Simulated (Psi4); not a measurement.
## Energy and gradient calculation, with input and output: C₂H₃F₃

The run: energy and gradient calculation of C₂H₃F₃. Method and program: HF/def2-TZVPP, RHF (Psi4 1.11).

The geometry comes from this level: PBE0-D4/def2-TZVP.

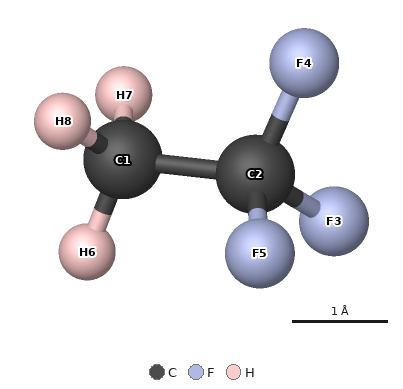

Figure 1. The structure (ball-and-stick view, seen at a tilt; atoms are numbered from 1 in the order of the input). Bond lengths as drawn: C–C 1.50 Å, C–F 1.34 Å and C–H 1.09 Å.

## The input (calc.inp)
```
memory 1600 mb

molecule {
  C     -0.615400    -0.141500     0.471500
  C      0.557600     0.109900    -0.423700
  F      1.692800    -0.382000     0.093900
  F      0.395200    -0.458200    -1.627700
  F      0.754200     1.420300    -0.629900
  H     -0.441600     0.335800     1.434900
  H     -0.738000    -1.214600     0.611200
  H     -1.512600     0.273100     0.014000
  units angstrom
  symmetry c1
}

set {
  basis    def2-TZVPP
  scf_type df
}

energy_value = gradient("scf")
print_variables()
```

Launch command:
```bash
psi4 calc.inp calc.out -n 1
```

## Log
```
Psi4 1.11 release

gradient() will perform analytic gradient computation.

   => Loading Basis Set <=

    Name: DEF2-TZVPP
    Role: ORBITAL
    Keyword: BASIS

         ---------------------------------------------------------
                                   SCF
                              RHF Reference
                        1 Threads,   1525 MiB Core
         ---------------------------------------------------------

  ==> Geometry <==

    Molecular point group: c1
    Full point group: C1

    Geometry (in Angstrom), charge = 0, multiplicity = 1:

       Center              X                  Y                   Z               Mass
    ------------   -----------------  -----------------  -----------------  -----------------
         C           -1.217532670457    -0.260894085997     0.929219907950    12.000000000000
         C           -0.044532670457    -0.009494085997     0.034019907950    12.000000000000
         F            1.090667329543    -0.501394085997     0.551619907950    18.998403162730
         F           -0.206932670457    -0.577594085997    -1.169980092050    18.998403162730
         F            0.152067329543     1.300905914003    -0.172180092050    18.998403162730
         H           -1.043732670457     0.216405914003     1.892619907950     1.007825032230
         H           -1.340132670457    -1.333994085997     1.068919907950     1.007825032230
         H           -2.114732670457     0.153705914003     0.471719907950     1.007825032230

  Running in c1 symmetry.

  Rotational constants: A =      0.18404  B =      0.17390  C =      0.17389 [cm^-1]
  Rotational constants: A =   5517.24744  B =   5213.41965  C =   5213.21671 [MHz]
  Nuclear repulsion =  202.116392987853487

  Charge       = 0
  Multiplicity = 1
  Electrons    = 42
  Nalpha       = 21
  Nbeta        = 21

  ==> Algorithm <==

  SCF Algorithm Type is DF.
  DIIS enabled.
  MOM disabled.
  Fractional occupation disabled.
  Guess Type is SAD.
  Energy threshold   = 1.00e-08
  Density threshold  = 1.00e-08
  Integral threshold = 1.00e-12

  ==> Primary Basis <==

  Basis Set: DEF2-TZVPP
    Blend: DEF2-TZVPP
    Number of shells: 73
    Number of basis functions: 197
    Number of Cartesian functions: 225
    Spherical Harmonics?: true
    Max angular momentum: 3

   => Loading Basis Set <=

    Name: (DEF2-TZVPP AUX)
    Role: JKFIT
    Keyword: DF_BASIS_SCF

  ==> Integral Setup <==

  DFHelper Memory: AOs need 0.133 GiB; user supplied 1.118 GiB.
  SCF_SUBTYPE=INCORE selected. In-core MEM_DF algorithm will be used.
  Using in-core AOs.

  ==> MemDFJK: Density-Fitted J/K Matrices <==

    J tasked:                   Yes
    K tasked:                   Yes
    wK tasked:                   No
    Memory [MiB]:              1144
    Algorithm:                 Core
    Schwarz Cutoff:           1E-12
    Mask sparsity (%):       1.6646
    Fitting Condition:        1E-10

   => Auxiliary Basis Set <=

  Basis Set: (DEF2-TZVPP AUX)
    Blend: DEF2-UNIVERSAL-JKFIT
    Number of shells: 143
    Number of basis functions: 435
    Number of Cartesian functions: 517
    Spherical Harmonics?: true
    Max angular momentum: 4

  Minimum eigenvalue in the overlap matrix is 3.9520580042E-04.
  Reciprocal condition number of the overlap matrix is 4.9826625232E-05.
    Using symmetric orthogonalization.

  ==> Pre-Iterations <==

  SCF Guess: Superposition of Atomic Densities via on-the-fly atomic UHF (no occupation information).

   -------------------------
    Irrep   Nso     Nmo
   -------------------------
     A        197     197
   -------------------------
    Total     197     197
   -------------------------

  ==> Iterations <==

                           Total Energy        Delta E     RMS |[F,P]|

   @DF-RHF iter SAD:  -375.33401945853689   -3.75334e+02   0.00000e+00
   @DF-RHF iter   1:  -375.84957116893213   -5.15552e-01   2.89863e-03 DIIS/ADIIS
   @DF-RHF iter   2:  -375.95633347031355   -1.06762e-01   1.58427e-03 DIIS/ADIIS
   @DF-RHF iter   3:  -375.98528942996387   -2.89560e-02   2.42779e-04 DIIS/ADIIS
   @DF-RHF iter   4:  -375.98689658254006   -1.60715e-03   8.53657e-05 DIIS
   @DF-RHF iter   5:  -375.98707902042457   -1.82438e-04   1.42779e-05 DIIS
   @DF-RHF iter   6:  -375.98708528342871   -6.26300e-06   2.09953e-06 DIIS
   @DF-RHF iter   7:  -375.98708542418626   -1.40758e-07   6.27557e-07 DIIS
   @DF-RHF iter   8:  -375.98708543503329   -1.08470e-08   1.81918e-07 DIIS
   @DF-RHF iter   9:  -375.98708543625241   -1.21912e-09   3.90907e-08 DIIS
   @DF-RHF iter  10:  -375.98708543632159   -6.91784e-11   7.20959e-09 DIIS
  Energy and wave function converged.

  ==> Post-Iterations <==

    Orbital Energies [Eh]
    ---------------------

    Doubly Occupied:

       1A    -26.329510     2A    -26.329480     3A    -26.329447
       4A    -11.498905     5A    -11.256621     6A     -1.724022
       7A     -1.627361     8A     -1.627309     9A     -1.070331
      10A     -0.922081    11A     -0.819782    12A     -0.819772
      13A     -0.777354    14A     -0.707137    15A     -0.707125
      16A     -0.660203    17A     -0.660180    18A     -0.642767
      19A     -0.588228    20A     -0.588207    21A     -0.565833

    Virtual:

      22A      0.142011    23A      0.207716    24A      0.207721
      25A      0.235946    26A      0.288589    27A      0.294473
      28A      0.294480    29A      0.330166    30A      0.330172
      31A      0.418592    32A      0.449664    33A      0.449718
      34A      0.486786    35A      0.509329    36A      0.572448
      37A      0.594328    38A      0.594345    39A      0.654708
      40A      0.654716    41A      0.675587    42A      0.718863
      43A      0.752568    44A      0.752571    45A      0.850648
      46A      0.897785    47A      0.897786    48A      0.941652
      49A      0.941665    50A      1.012205    51A      1.037265
      52A      1.037268    53A      1.055204    54A      1.090912
      55A      1.116620    56A      1.116628    57A      1.173188
      58A      1.214249    59A      1.214253    60A      1.259547
      61A      1.300537    62A      1.300590    63A      1.421058
      64A      1.508033    65A      1.508053    66A      1.538149
      67A      1.594164    68A      1.594189    69A      1.668536
      70A      1.668553    71A      1.739480    72A      1.818055
      73A      2.010697    74A      2.060067    75A      2.060096
      76A      2.164442    77A      2.164451    78A      2.173744
      79A      2.283190    80A      2.283207    81A      2.440801
      82A      2.487866    83A      2.555179    84A      2.555209
      85A      2.638348    86A      2.638490    87A      2.740734
      88A      2.740747    89A      2.744224    90A      2.807447
      91A      2.873492    92A      2.895714    93A      2.895738
      94A      2.945390    95A      2.945398    96A      3.038861
      97A      3.079726    98A      3.201142    99A      3.201155
     100A      3.243362   101A      3.243368   102A      3.319718
     103A      3.319734   104A      3.361650   105A      3.400497
     106A      3.424794   107A      3.424798   108A      3.512644
     109A      3.545110   110A      3.545116   111A      3.593630
     112A      3.666002   113A      3.666034   114A      3.801475
     115A      3.801518   116A      3.808966   117A      3.869862
     118A      3.869887   119A      3.885685   120A      4.075304
     121A      4.075324   122A      4.090530   123A      4.125852
     124A      4.142712   125A      4.142720   126A      4.201208
     127A      4.201222   128A      4.214487   129A      4.333165
     130A      4.333170   131A      4.336186   132A      4.356144
     133A      4.412203   134A      4.412286   135A      4.412304
     136A      4.552995   137A      4.553036   138A      4.615988
     139A      4.684068   140A      4.684112   141A      4.783620
     142A      5.013053   143A      5.013119   144A      5.019956
     145A      5.418676   146A      5.510829   147A      5.510910
     148A      5.512844   149A      5.627232   150A      5.664026
     151A      5.664079   152A      5.769406   153A      5.769425
     154A      5.769781   155A      6.018463   156A      6.018514
     157A      7.324282   158A      7.366817   159A      7.377189
     160A      7.377215   161A      7.379610   162A      7.379631
     163A      7.383423   164A      7.383447   165A      7.393806
     166A      7.490107   167A      7.523311   168A      7.523323
     169A      7.595396   170A      7.595423   171A      7.666779
     172A      7.899791   173A      7.918748   174A      7.918843
     175A      8.043004   176A      8.161836   177A      8.161899
     178A      8.898781   179A      8.898793   180A      8.927104
     181A      9.081378   182A      9.081387   183A      9.134224
     184A      9.293523   185A      9.387139   186A      9.387161
     187A      9.502147   188A      9.550876   189A      9.608994
     190A      9.609064   191A      9.705643   192A      9.705677
     193A     23.825614   194A     24.760245   195A     58.987391
     196A     58.987439   197A     59.034314

    Final Occupation by Irrep:
              A
    DOCC [    21 ]
    NA   [    21 ]
    NB   [    21 ]

  @DF-RHF Final Energy:  -375.98708543632159

   => Energetics <=

    Nuclear Repulsion Energy =            202.1163929878534873
    One-Electron Energy =                -923.7036457411829815
    Two-Electron Energy =                 345.6001673170079016
    Total Energy =                       -375.9870854363215926

Computation Completed

Properties will be evaluated at   0.000000,   0.000000,   0.000000 [a0]

Properties computed using the SCF density matrix

 Multipole Moments:

 ------------------------------------------------------------------------------------
     Multipole            Electronic (a.u.)      Nuclear  (a.u.)        Total (a.u.)
 ------------------------------------------------------------------------------------

 L = 1.  Multiply by 2.5417464519 to convert [e a0] to [Debye]
 Dipole X            :          4.4149403           -5.1944266           -0.7794863
 Dipole Y            :          0.9461730           -1.1129572           -0.1667842
 Dipole Z            :         -3.3693008            3.9643357            0.5950350
 Magnitude           :                                                    0.9947273

 ------------------------------------------------------------------------------------

	total time  =          3 seconds =       0.05 minutes

         ------------------------------------------------------------
                                   SCF GRAD
         ------------------------------------------------------------

  ==> Geometry <==

    Molecular point group: c1
    Full point group: C1

    Geometry (in Angstrom), charge = 0, multiplicity = 1:

       Center              X                  Y                   Z               Mass
    ------------   -----------------  -----------------  -----------------  -----------------
         C           -1.217532670457    -0.260894085997     0.929219907950    12.000000000000
         C           -0.044532670457    -0.009494085997     0.034019907950    12.000000000000
         F            1.090667329543    -0.501394085997     0.551619907950    18.998403162730
         F           -0.206932670457    -0.577594085997    -1.169980092050    18.998403162730
         F            0.152067329543     1.300905914003    -0.172180092050    18.998403162730
         H           -1.043732670457     0.216405914003     1.892619907950     1.007825032230
         H           -1.340132670457    -1.333994085997     1.068919907950     1.007825032230
         H           -2.114732670457     0.153705914003     0.471719907950     1.007825032230

  Nuclear repulsion =  202.116392987853459

  ==> Basis Set <==

  Basis Set: DEF2-TZVPP
    Blend: DEF2-TZVPP
    Number of shells: 73
    Number of basis functions: 197
    Number of Cartesian functions: 225
    Spherical Harmonics?: true
    Max angular momentum: 3

  ==> DFJKGrad: Density-Fitted SCF Gradients <==

    Gradient:                    1
    J tasked:                  Yes
    K tasked:                  Yes
    wK tasked:                  No
    Integrals threads:           1
    Memory [MiB]:             1144
    Schwarz Cutoff:          1E-12
    Fitting Condition:       1E-10

   => Auxiliary Basis Set <=

  Basis Set: (DEF2-TZVPP AUX)
    Blend: DEF2-UNIVERSAL-JKFIT
    Number of shells: 143
    Number of basis functions: 435
    Number of Cartesian functions: 517
    Spherical Harmonics?: true
    Max angular momentum: 4

  -Total Gradient:
     Atom            X                  Y                   Z
    ------   -----------------  -----------------  -----------------
       1        0.004891471007     0.001016912521    -0.003728557941
       2       -0.016544781055    -0.003474492941     0.012671721800
       3        0.019278120320    -0.009184094481     0.010352108932
       4       -0.004229010121    -0.010578286406    -0.020858221115
       5        0.002271853226     0.023408096513    -0.002751969541
       6        0.000813851597     0.002787921149     0.005871548581
       7       -0.000944904837    -0.006388004367     0.000986972087
       8       -0.005536600131     0.002411948011    -0.002543602799

	total time  =          3 seconds =       0.05 minutes

  Variable Map:
  ----------------------------------------------------------------------------
  "CURRENT ENERGY"           =>    -375.987085436322
  "CURRENT REFERENCE ENERGY" =>    -375.987085436322
  "DD SOLVATION ENERGY"      =>       0.000000000000
  "HF KINETIC ENERGY"        =>     375.711897195503
  "HF POTENTIAL ENERGY"      =>    -751.698982631825
  "HF TOTAL ENERGY"          =>    -375.987085436322
  "HF VIRIAL RATIO"          =>       2.000732444841
  "NUCLEAR REPULSION ENERGY" =>     202.116392987853
  "ONE-ELECTRON ENERGY"      =>    -923.703645741183
  "PCM POLARIZATION ENERGY"  =>       0.000000000000
  "PE ENERGY"                =>       0.000000000000
  "SCF ITERATION ENERGY"     =>    -375.987085436322
  "SCF ITERATIONS"           =>      10.000000000000
  "SCF TOTAL ENERGY"         =>    -375.987085436322
  "TWO-ELECTRON ENERGY"      =>     345.600167317008

  Array Variable Map:
  ----------------------------------------------------------------------------
  "CURRENT DIPOLE"           =>      -0.779486283336 ... 0.595034958572 1 by 3
  "CURRENT GRADIENT"         =>       0.004891471007 ... -0.002543602799 8 by 3
  "HF TOTAL GRADIENT"        =>       0.004891471007 ... -0.002543602799 8 by 3
  "SCF DIPOLE"               =>      -0.779486283336 ... 0.595034958572 1 by 3
  "SCF TOTAL ENERGIES"       =>    -375.334019458537 ... -375.987085436322 1 by 11
  "SCF TOTAL GRADIENT"       =>       0.004891471007 ... -0.002543602799 8 by 3

    Psi4 run time: 0:00:06.17
```

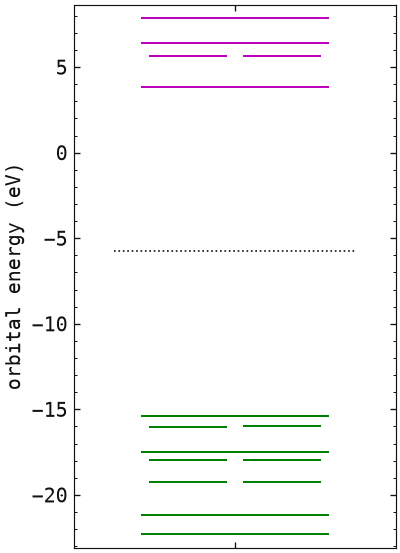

Figure 2. Orbital energies near the frontier; the dotted line parts filled from empty levels, and levels within 0.02 eV of each other stand side by side. Highest filled −15.40 eV, lowest empty 3.86 eV, 19.26 eV apart.

## Key numbers

```tsv
quantity	value
outcome	converged
total energy	−375.987085 hartree
basis functions	197
largest force	1.222 eV/Å
HOMO	−15.40 eV
LUMO	3.86 eV
dipole moment	2.53 D
hardware	1 thread of Intel Xeon @ 2.50GHz (Skylake/Cascade Lake), 12 GiB of memory available, shared host
wall time	7.8 s
peak memory	0.35 GiB
```
